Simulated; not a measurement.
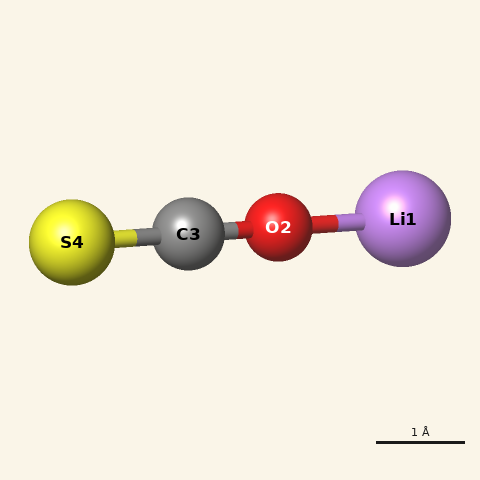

Simulated data, not a measurement (program: the program).

Numbered structure. State: charge +1, singlet. Geometry: a pair of rigid molecules at a changed separation.

Give the bond lengths.

```
  bond  length (Å)
Li1–O2       1.631
 O2–C3       1.178
 C3–S4       1.524
```

The PBE-D4/def2-TZVPPD run behind this (4 atoms in its input) needed 1.1 s of wall time on 2 threads of Arm Neoverse V2. The host was shared with other jobs. The program was a development build.
